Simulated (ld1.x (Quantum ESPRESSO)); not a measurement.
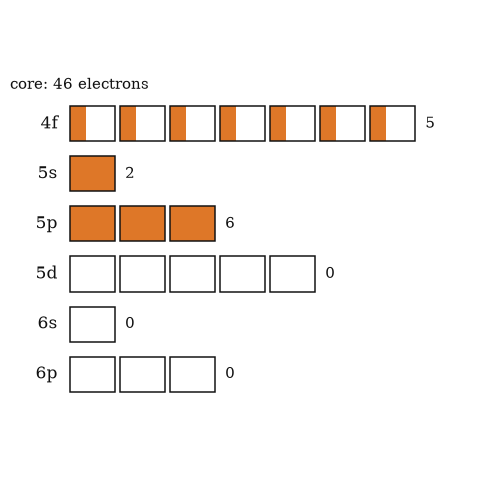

The valence shells of the reference configuration: a box for each of the 2l + 1 orbitals, shaded by the share of the shell that is filled, with the electron count at the right.

## Pseudopotential generation, with input and output: Pm

System: promethium (Pm, Z = 61), core [Kr] 4d10, reference valence 4f5 5s2 5p6 5d0 6s0 6p0 (an ion of charge +2), valence charge 15.
Method: PAW potential, PBE, fully relativistic, made with ld1.x (Quantum ESPRESSO) 7.5.

### Input file
```
 &input
   title='Pm', zed=61., rel=2, dft='PBE', iswitch=3,
   config='[Xe] 4f5 5d0 6s0 6p0', rel_dist='average',
   nld=7, rlderiv=4.40, eminld=-6.0, emaxld=5.0, deld=0.02
 /
 &inputp
   pseudotype=3, lpaw=.true., tm=.true., lloc=-1, rcloc=2.70,
   nlcc=.true.,
   which_augfun='PSQ', rmatch_augfun_nc=.true.,
   file_pseudopw='Pm.UPF', file_wfcaegen='ae.wfc', file_wfcncgen='nc.wfc', file_beta='beta', file_chi='chi', file_wfcusgen='us.wfc'
 /
8
5S  1  0   2.00   0.00  0.70  0.75  0.0
6S  2  0   0.00   0.00  0.70  0.75  0.0
5P  2  1   6.00   0.00  2.75  2.90  0.0
6P  3  1   0.00   0.00  2.75  2.90  0.0
5D  3  2   0.00   0.00  2.90  4.05  0.0
5D  3  2   0.00   0.05  2.90  4.05  0.0
4F  4  3   5.00   0.00  0.75  1.00  0.0
4F  4  3   0.00   0.50  0.75  1.00  0.0
 &test
   configts(1)='4f5 5s2 5p6 5d0 6s0 6p0'
 /
```

Run as:
```bash
ld1.x < Pm.in > Pm.out
```

### Log
```
     Program LD1 v.7.5
     --------------------------- All-electron run ----------------------------

     Pm
     dirac relativistic calculation

     atomic number is 61.00
     dft =PBE   lsd =0 sic =0 latt =0  beta=0.20 tr2=1.0E-14
     Exchange-correlation= PBE
                           (   1   4   3   4   0   0   0)
     mesh =1259 r(mesh) = 100.89962 a.u. xmin = -7.00 dx = 0.01250
     1 Ry =  13.60569312 eV, c = 137.03599908

     n l j   nl                  e(Ry)          e(Ha)          e(eV)
     Spin orbit split results
     1 0 0.5 1S 1( 2.00)     -3307.0246     -1653.5123    -44994.3619
     2 0 0.5 2S 1( 2.00)      -538.2300      -269.1150     -7322.9916
     2 1 0.5 2P 1( 2.00)      -509.7069      -254.8534     -6934.9152
     2 1 1.5 2P 1( 4.00)      -468.5288      -234.2644     -6374.6588
     3 0 0.5 3S 1( 2.00)      -118.1134       -59.0567     -1607.0145
     3 1 0.5 3P 1( 2.00)      -105.8937       -52.9469     -1440.7577
     3 1 1.5 3P 1( 4.00)       -97.6131       -48.8066     -1328.0944
     4 0 0.5 4S 1( 2.00)       -24.2504       -12.1252      -329.9432
     4 1 0.5 4P 1( 2.00)       -19.6027        -9.8014      -266.7089
     4 1 1.5 4P 1( 4.00)       -17.7965        -8.8982      -242.1334
     3 2 1.5 3D 1( 4.00)       -76.3941       -38.1970     -1039.3942
     3 2 2.5 3D 1( 6.00)       -74.5997       -37.2998     -1014.9801
     5 0 0.5 5S 1( 2.00)        -4.0407        -2.0203       -54.9761
     5 1 0.5 5P 1( 2.00)        -2.7981        -1.3990       -38.0700
     5 1 1.5 5P 1( 4.00)        -2.5554        -1.2777       -34.7675
     4 2 1.5 4D 1( 4.00)       -10.1578        -5.0789      -138.2038
     4 2 2.5 4D 1( 6.00)        -9.8369        -4.9184      -133.8374
     4 3 2.5 4F 1( 2.14)        -1.1352        -0.5676       -15.4455
     4 3 3.5 4F 1( 2.86)        -1.1004        -0.5502       -14.9710
     5 2 1.5 5D 1( 0.00)        -1.0110        -0.5055       -13.7560
     5 2 2.5 5D 1( 0.00)        -0.9915        -0.4958       -13.4902
     6 0 0.5 6S 1( 0.00)        -0.9985        -0.4992       -13.5849
     6 1 0.5 6P 1( 0.00)        -0.7384        -0.3692       -10.0471
     6 1 1.5 6P 1( 0.00)        -0.7041        -0.3520        -9.5797
     Averaged results
     1 0     1S 1( 2.00)     -3307.0246     -1653.5123    -44994.3619
     2 0     2S 1( 2.00)      -538.2300      -269.1150     -7322.9916
     2 1     2P 1( 6.00)      -482.2548      -241.1274     -6561.4109
     3 0     3S 1( 2.00)      -118.1134       -59.0567     -1607.0145
     3 1     3P 1( 6.00)      -100.3733       -50.1867     -1365.6489
     4 0     4S 1( 2.00)       -24.2504       -12.1252      -329.9432
     4 1     4P 1( 6.00)       -18.3986        -9.1993      -250.3252
     3 2     3D 1(10.00)       -75.3174       -37.6587     -1024.7457
     5 0     5S 1( 2.00)        -4.0407        -2.0203       -54.9761
     5 1     5P 1( 6.00)        -2.6363        -1.3181       -35.8683
     4 2     4D 1(10.00)        -9.9652        -4.9826      -135.5839
     4 3     4F 1( 5.00)        -1.1153        -0.5576       -15.1744
     5 2     5D 1( 0.00)        -0.9993        -0.4997       -13.5965
     6 0     6S 1( 0.00)        -0.9985        -0.4992       -13.5849
     6 1     6P 1( 0.00)        -0.7155        -0.3578        -9.7355

     final scf error:  9.4E-15 reached in  28 iterations

     Etot =  -20053.024999 Ry,  -10026.512499 Ha, -272835.304323 eV

     Ekin =   21686.317790 Ry,   10843.158895 Ha,  295057.384823 eV
     Encl =  -49010.516468 Ry,  -24505.258234 Ha, -666822.046863 eV
     Eh   =    7729.979569 Ry,    3864.989785 Ha,  105171.729863 eV
     Exc  =    -458.805890 Ry,    -229.402945 Ha,   -6242.372147 eV

     normalization and overlap integrals

     s(1S/1S) =  1.000000  <r> =   0.0232  <r2> =    0.0007  r(max) =   0.0148
     s(2S/2S) =  1.000000  <r> =   0.0984  <r2> =    0.0115  r(max) =   0.0843
     s(2P/2P) =  1.000000  <r> =   0.0824  <r2> =    0.0084  r(max) =   0.0640
     s(2P/2P) =  1.000000  <r> =   0.0890  <r2> =    0.0096  r(max) =   0.0690
     s(3S/3S) =  1.000000  <r> =   0.2601  <r2> =    0.0774  r(max) =   0.2379
     s(3P/3P) =  1.000000  <r> =   0.2498  <r2> =    0.0725  r(max) =   0.2263
     s(3P/3P) =  1.000000  <r> =   0.2624  <r2> =    0.0798  r(max) =   0.2379
     s(4S/4S) =  1.000000  <r> =   0.5929  <r2> =    0.3969  r(max) =   0.5497
     s(4P/4P) =  1.000000  <r> =   0.6082  <r2> =    0.4210  r(max) =   0.5566
     s(4P/4P) =  1.000000  <r> =   0.6367  <r2> =    0.4612  r(max) =   0.5852
     s(3D/3D) =  1.000000  <r> =   0.2339  <r2> =    0.0645  r(max) =   0.1900
     s(3D/3D) =  1.000000  <r> =   0.2378  <r2> =    0.0665  r(max) =   0.1924
     s(5S/5S) =  1.000000  <r> =   1.4392  <r2> =    2.3289  r(max) =   1.2861
     s(5P/5P) =  1.000000  <r> =   1.6191  <r2> =    2.9710  r(max) =   1.4214
     s(5P/5P) =  1.000000  <r> =   1.7078  <r2> =    3.3058  r(max) =   1.4943
     s(4D/4D) =  1.000000  <r> =   0.6826  <r2> =    0.5411  r(max) =   0.6000
     s(4D/4D) =  1.000000  <r> =   0.6929  <r2> =    0.5573  r(max) =   0.6075
     s(4F/4F) =  1.000000  <r> =   1.0269  <r2> =    1.4273  r(max) =   0.6307
     s(4F/4F) =  1.000000  <r> =   1.0432  <r2> =    1.4784  r(max) =   0.6387
     s(5D/5D) =  1.000000  <r> =   2.5484  <r2> =    7.5582  r(max) =   2.0424
     s(5D/5D) =  1.000000  <r> =   2.5927  <r2> =    7.8182  r(max) =   2.0681
     s(6S/6S) =  1.000000  <r> =   3.6111  <r2> =   14.5425  r(max) =   3.2842
     s(6P/6P) =  1.000000  <r> =   4.2569  <r2> =   20.2617  r(max) =   3.8637
     s(6P/6P) =  1.000000  <r> =   4.4282  <r2> =   21.9229  r(max) =   4.0113

     ------------------------ End of All-electron run ------------------------

     --------------------- Generating PAW atomic setup --------------------

      Generating local potential from pseudized AE potential:
      Matching radius rcloc =   2.7000

      Local pseudo, rcloc= 2.689 Estimated cut-off energy=     3.20 Ry

      Computing core charge for nlcc:

       r > 0.94 : true rho core
       r < 0.94 : rho core = a sin(br)/r    a=  27.25  b=   2.84

      Integrated core pseudo-charge :  11.77

     Fully relativistic calculation: |psi|^2

     Wfc 5S LC norm =  0.99976992 SC norm =  0.00023008 missing  0.00000000
     Speed at rcutus      0.734 a.u.,  v/c =  0.005358,  (v/c)^2 =  0.00002871

     Wfc 6S LC norm =  0.99995889 SC norm =  0.00004022 missing  0.00000088
     Speed at rcutus      0.427 a.u.,  v/c =  0.003119,  (v/c)^2 =  0.00000973

     Wfc 5P LC norm =  0.99981877 SC norm =  0.00018123 missing  0.00000000
     Speed at rcutus      0.260 a.u.,  v/c =  0.001900,  (v/c)^2 = -0.00000361

     Wfc 5P LC norm =  0.99983642 SC norm =  0.00016357 missing  0.00000001
     Speed at rcutus      0.262 a.u.,  v/c =  0.001916,  (v/c)^2 = -0.00000367

     Wfc 6P LC norm =  0.99996916 SC norm =  0.00003060 missing  0.00000024
     Speed at rcutus      0.459 a.u.,  v/c =  0.003348,  (v/c)^2 =  0.00001121

     Wfc 6P LC norm =  0.99997088 SC norm =  0.00002701 missing  0.00000211
     Speed at rcutus      0.413 a.u.,  v/c =  0.003011,  (v/c)^2 =  0.00000907

     Wfc 5D LC norm =  0.99992775 SC norm =  0.00007222 missing  0.00000004
     Speed at rcutus      0.147 a.u.,  v/c =  0.001070,  (v/c)^2 =  0.00000115

     Wfc 5D LC norm =  0.99993025 SC norm =  0.00006924 missing  0.00000050
     Speed at rcutus      0.158 a.u.,  v/c =  0.001157,  (v/c)^2 =  0.00000134

     Wfc 4F LC norm =  0.99959226 SC norm =  0.00040774 missing  0.00000000
     Speed at rcutus      2.943 a.u.,  v/c =  0.021479,  (v/c)^2 =  0.00046137

     Wfc 4F LC norm =  0.99960042 SC norm =  0.00039956 missing  0.00000002
     Speed at rcutus      2.946 a.u.,  v/c =  0.021499,  (v/c)^2 =  0.00046223
      Wfc-us  5S rcutus= 0.751  Estimated cut-off energy=   159.17 Ry
      Wfc-us  6S rcutus= 0.751  Estimated cut-off energy=   166.35 Ry
      Wfc-us  5P rcutus= 2.898  Estimated cut-off energy=    10.43 Ry
      Wfc-us  5P rcutus= 2.898  Estimated cut-off energy=    10.33 Ry
      Wfc-us  6P rcutus= 2.898  Estimated cut-off energy=    19.71 Ry
      Wfc-us  6P rcutus= 2.898  Estimated cut-off energy=    19.47 Ry
      Wfc-us  5D rcutus= 4.011  Estimated cut-off energy=     7.47 Ry
      Wfc-us  5D rcutus= 4.011  Estimated cut-off energy=     7.46 Ry
      Wfc-us  5D rcutus= 4.011  Estimated cut-off energy=     6.53 Ry
      Wfc-us  5D rcutus= 4.011  Estimated cut-off energy=     6.48 Ry
      Wfc-us  4F rcutus= 0.989  Estimated cut-off energy=   159.02 Ry
      Wfc-us  4F rcutus= 0.989  Estimated cut-off energy=   158.92 Ry
      Wfc-us  4F rcutus= 0.989  Estimated cut-off energy=   167.54 Ry
      Wfc-us  4F rcutus= 0.989  Estimated cut-off energy=   167.05 Ry

     Required augmentation: PSQ   radius:    4.050000

     Q pseudized with Bessel functions
     Expected ecutrho=    1004.5370 due to l1=  3   l2=  3

 %%%%%%%%%%%%%%%%%%%%%%%%%%%%%%%%%%%%%%%%%%%%%%%%%%%%%%%%%%%%%%%%%%%%%%%%%%%%%%
     Error in routine new_paw_hamiltonian (1):
     negative rho
 %%%%%%%%%%%%%%%%%%%%%%%%%%%%%%%%%%%%%%%%%%%%%%%%%%%%%%%%%%%%%%%%%%%%%%%%%%%%%%

     stopping ...
```

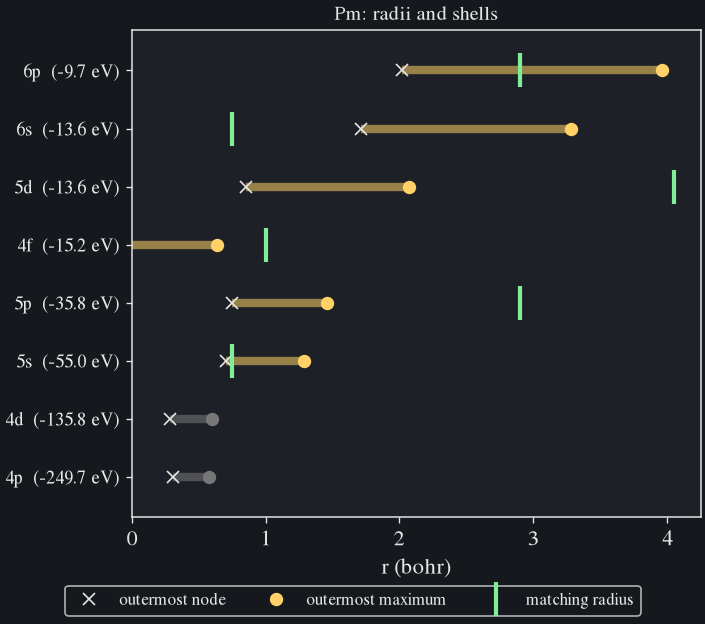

Outer shells of the all-electron reference atom: each bar runs from the outermost node (or the nucleus) to the outermost maximum of u(r); the tick is the radius chosen for the pseudo-wave. Shells without a tick have no pseudo-wave of their own. Levels, nodes and maxima are from ld1.x, scalar-relativistic.

- Radii against the shells: 5s: 0.75 bohr, between node and maximum; 5p: 2.90 bohr, outside the maximum; 4f: 1.00 bohr, outside the maximum; 5d: 4.05 bohr, outside the maximum; 6s: 0.75 bohr, inside the outermost node; 6p: 2.90 bohr, between node and maximum.

### Outcome

```tsv
quantity	value
outcome	ended with an error
hardware	1 CPU thread, shared host
wall time	1 s
```

### What went wrong

The generator stopped with the message “new_paw_hamiltonian: negative rho”. In words: the spherical valence density built from the smooth waves and the augmentation charge turned negative at some radius.
